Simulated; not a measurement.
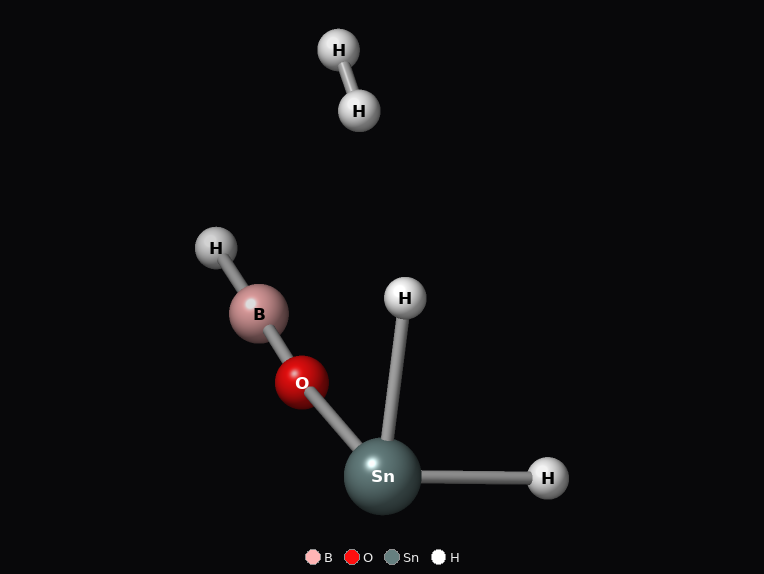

The geometry was computed by an optimisation with PBE-D4/def2-SVP. No frequency run is at hand to confirm it as a minimum. Method: RKS PBE-D4/def2-SVP, core potentials on Sn.

Question: Estimate the dispersion correction.

Answer: −13.0 kJ/mol.

Question: What is the dipole moment?

Answer: 4.24 D.

Run time: the run behind this (8 atoms in its input) needed 52 s (wall time) on 2 threads of Arm Neoverse V1. The host was shared with other jobs. The program was a development build.
